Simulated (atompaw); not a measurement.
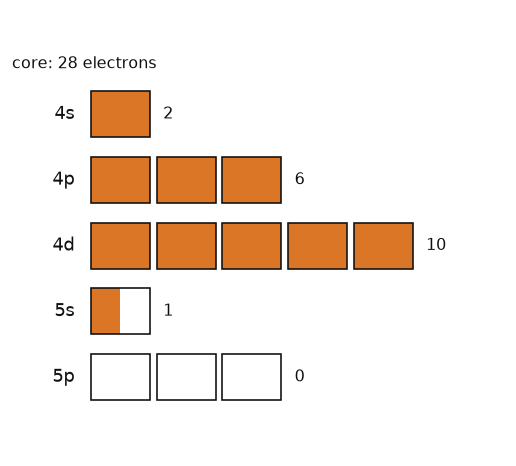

*The valence shells of the reference configuration: a box for each of the 2l + 1 orbitals, shaded by the share of the shell that is filled, with the electron count at the right.*

## Pseudopotential generation for Ag

Silver (Ag, Z = 47), core [Ar] 3d10, reference valence 4s2 4p6 4d10 5s1 5p0, valence charge 19. Computed at this level: PAW (atompaw) potential, LDA (PW92), scalar-relativistic, made with atompaw 4.2.0.5.

## The input
```
Ag 47
LDA-PW scalarrelativistic loggrid 1500 logderivrange -9 5 351
5 5 4 0 0 0
5 0 1
5 1 0
0 0 0
c
c
c
v
v
c
c
v
v
c
v
2
1.85 1.40 1.80 1.15
n
n
y
0.75
n
custom polynom2 7 10 vanderbiltortho besselshape
3 -0.5 troulliermartins
1.20
1.45
1.75
1.85
1.85
1.50
```

The lines that ask for output files, and the closing END, are left off the end of the input.

Hardware: 1 CPU thread, shared host.

Launched with:
```bash
atompaw < Ag.input > Ag.log
```

## Output
```
 Completed calculations for Ag (AE)

 Exchange-correlation type: LDA, Perdew-Wang correlation

 Radial integration grid is logarithmic
 r0 =   1.8425370E-04 h =   8.6599239E-03   n =      1500 rmax =   8.0000000E+01

 Scalar relativistic calculation

 AEatom converged in  32 iterations
   nz     =  47.00
   delta  =       2.923281760135E-16

 All Electron Orbital energies:
  n  l      occupancy      energy
  1  0      2.0000000E+00 -1.8594410E+03
  2  0      2.0000000E+00 -2.7384359E+02
  3  0      2.0000000E+00 -5.0167712E+01
  4  0      2.0000000E+00 -6.9880738E+00
  5  0      1.0000000E+00 -3.4639376E-01
  2  1      6.0000000E+00 -2.4579245E+02
  3  1      6.0000000E+00 -4.0954077E+01
  4  1      6.0000000E+00 -4.3120074E+00
  5  1      0.0000000E+00 -6.1926560E-02
  3  2      1.0000000E+01 -2.6377959E+01
  4  2      1.0000000E+01 -5.6316025E-01

 Total energy
   Total                    :   -10622.26885008359750

 ---
 Completed calculations for Ag (SC)

 Exchange-correlation type: LDA, Perdew-Wang correlation

 Radial integration grid is logarithmic
 r0 =   1.8425370E-04 h =   8.6599239E-03   n =      1500 rmax =   8.0000000E+01

 Scalar relativistic calculation

 SCatom converged in   2 iterations
   nz     =  47.00
   delta  =       5.027871705530E-17

 Valence Electron Orbital energies:
  n  l      occupancy      energy
   4  0      2.0000000E+00 -6.9880738E+00
   5  0      1.0000000E+00 -3.4639376E-01
   4  1      6.0000000E+00 -4.3120074E+00
   5  1      0.0000000E+00 -6.1926560E-02
   4  2      1.0000000E+01 -5.6316025E-01

 Total energy
   Total                    :   -10622.26885008172758
   Valence                  :     -547.30553327669008

 PAW parameters:
       lmax =            2
         rc =    1.8654889902850436
        irc =         1066
   rc_shape =    1.4017382181869147
    rc_vloc =    1.8019691426839481
    rc_core =    1.1585475838929924
   Vloc: Norm-conserving Troullier-Martins with l= 3;e=  -5.0000E-01
   Projector type: improved polynomial pseudization + Vanderbilt ortho.
   Bessel compensation charge shape zeroed at   1.4017E+00

 Number of basis functions     6
 No.   n  nodes  l      Energy         Cp coeff         Occ
  1    4    3    0   -0.6988074E+01  0.7818681E+00  0.2000000E+01
  2    5    4    0   -0.3463938E+00  0.1226547E+02  0.1000000E+01
  3    4    2    1   -0.4312007E+01  0.4817090E+00  0.6000000E+01
  4    5    3    1   -0.6192656E-01  0.1641050E+02  0.0000000E+00
  5    4    1    2   -0.5631602E+00 -0.5869098E+00  0.1000000E+02
  6  999    2    2    0.7500000E+00 -0.3252190E-01  0.0000000E+00

 Eigenvalues of overlap operator (in the basis of projectors):
    1        4.77397684E-01
    2        5.58431369E-01
    3        2.17653850E+00
    4        6.43387986E+01
    5        1.33280700E+03
    6        3.27229835E+03

 Orbital leakage outside PAW augmentation regions
   orb  is_core?  %out_of_sphere
   1 0    T          -0.00
   2 0    T           0.00
   3 0    T           0.00
   4 0    F           0.84
   5 0    F          87.93
   2 1    T          -0.00
   3 1    T           0.00
   4 1    F           2.46
   5 1    F          97.45
   3 2    T           0.00
   4 2    F          20.65

 Summary of PAW energies
   Total valence energy     :   -547.30584018950015
   Smooth energy            :     76.61348733383794
   One center               :   -623.91932752333810
   Smooth kinetic           :     46.97500661048553
   Vloc energy              :    -16.66226555440522
   Smooth exch-corr         :    -14.85979656490450
   One-center xc            :   -273.39356109425211
```

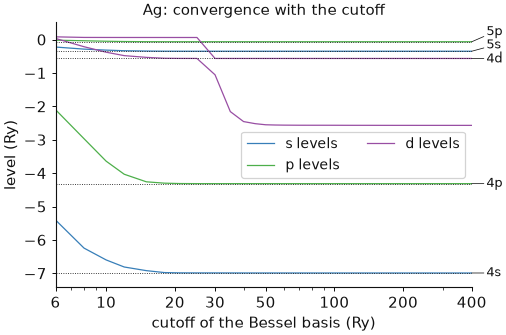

*The pseudo-atom Hamiltonian at the reference potential is diagonalised in spherical Bessel functions (20 bohr box) up to the cutoff. Curves: the lowest levels of each channel that holds a bound state. Dotted lines: the all-electron valence levels.*

- Ghost states: ghost state below the valence levels: d at -34.9 eV. A ghost is a state of the pseudo-atom that lies below a valence level of its channel, or is bound in a channel without one, and matches no all-electron valence level; bound levels above the valence ones can be real empty states. In Ry: d -2.57.
- Onset of the ghost: the lowest d curve lies clearly below the lowest valence level of its channel from about 30 Ry on and ends at -2.57 Ry.
- All-electron valence levels: 4s: -7.0 Ry; 5s: -0.35 Ry; 4p: -4.3 Ry; 5p: -0.06 Ry; 4d: -0.56 Ry.

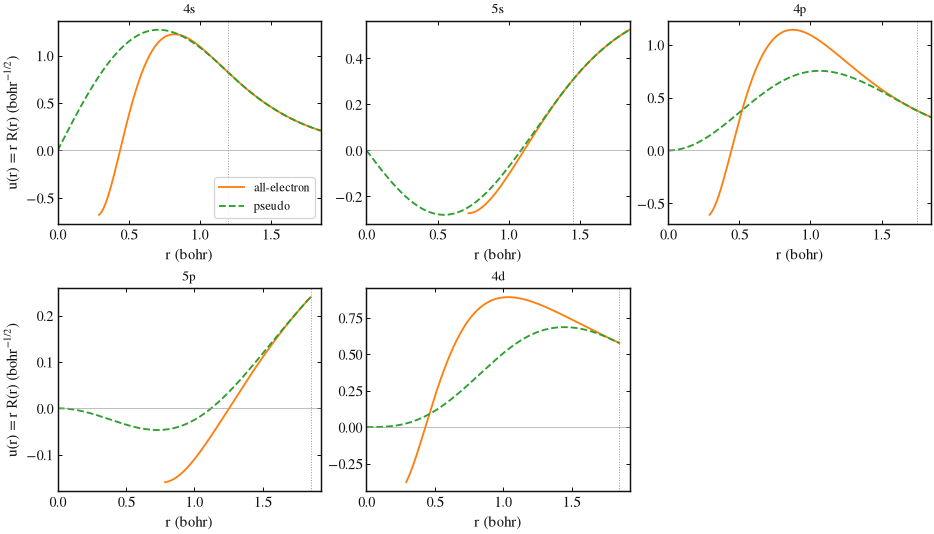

*Partial waves u(r) = r R(r), all-electron (solid) and pseudo (dashed). Dotted lines mark the matching radii. The innermost oscillations of some all-electron curves aren't drawn.*

Pseudo-waves: 4s has no node; 5s has a node at about 1.1 bohr; 4p has no node; 5p has a node at about 1.1 bohr; 4d has no node. A node in 5s and 5p is allowed, since a lower shell of the same l is also in the valence.

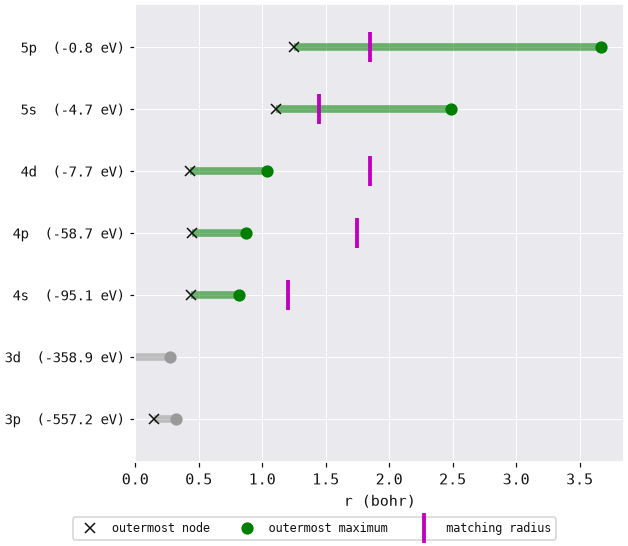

*Outer shells of the all-electron reference atom: each bar runs from the outermost node (or the nucleus) to the outermost maximum of u(r); the tick is the radius chosen for the pseudo-wave. Shells without a tick have no pseudo-wave of their own. Levels, nodes and maxima are from ld1.x, scalar-relativistic.*

- Radii against the shells: 4s: 1.20 bohr, outside the maximum; 4p: 1.75 bohr, outside the maximum; 4d: 1.85 bohr, outside the maximum; 5s: 1.45 bohr, between node and maximum; 5p: 1.85 bohr, between node and maximum.

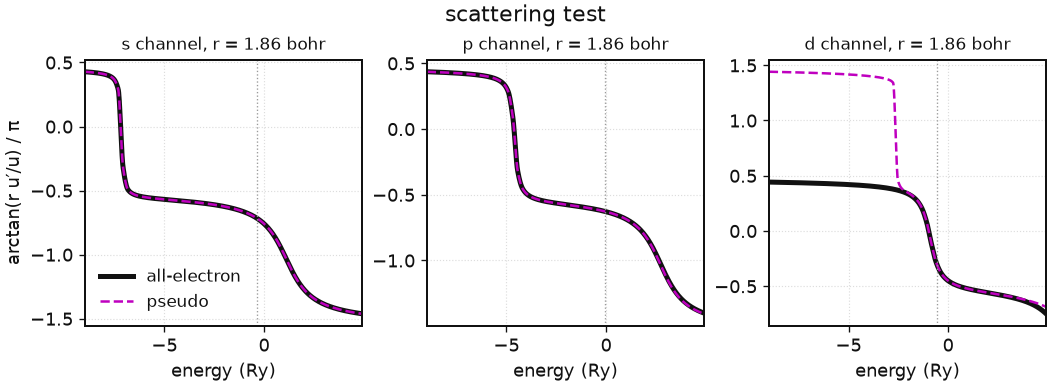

*Unwrapped phase arctan(r u′/u) in units of π against energy, all-electron (solid) and pseudo (dashed); the pseudo phase is matched to the all-electron one at the reference energy. Here u = r R(r). A near-vertical step is a level narrower than the spacing of the points behind the curves. The dotted line marks the reference energy of the channel.*

- Range over which the phases agree within 0.05 rad: s: over the whole range drawn; p: over the whole range drawn; d: between about -2.2 and 3.9 Ry.
- Ghost states: Going away from the reference energies, the phases part by more than π/2 in: d at about -2.6 Ry (below its reference energy, pseudo phase higher, at the flagged ghost). Such a step is either a state that only one of the two atoms has or an ordinary level shifted in energy. The separate test gives: ghost state below the valence levels: d at -34.9 eV.

## Key numbers

- outcome: generated, with a ghost state
- cutoffs needed: 35 Ry and 180 Ry (the cutoffs, on a coarse ladder, from which the occupation-weighted sum of valence levels, in a spherical-Bessel basis at the reference potential, stays within 10 and 1 mRy of its value at 400 Ry); ghost states and empty shells don't enter this sum
- ghost test: ghost state below the valence levels: d at -34.9 eV (spherical-Bessel basis up to 400 Ry, 20 bohr box)
- lowest eigenvalue of the overlap operator S in a Bessel basis (separate test): 0.69 (s channel)
- overlap eigenvalues printed by atompaw (projector basis): 0.477, 0.558, 2.18, 64.3, 1.33e+03, 3.27e+03
- share of each valence orbital outside the PAW sphere: 4s 1 %, 5s 88 %, 4p 2 %, 5p 97 %, 4d 21 %
- range over which the phases arctan(r u′/u) at the test radius agree within 0.05 rad (a looser test near the poles than one of phase shifts): s: over the whole range computed; p: over the whole range computed; d: between about -2.2 and 3.9 Ry
- valence energy, all-electron and PAW: −547.3055 and −547.3058 Ry
- wall time: 5.1 s

## Remarks

The potential has a bound ghost state, so it can't be used as it stands.
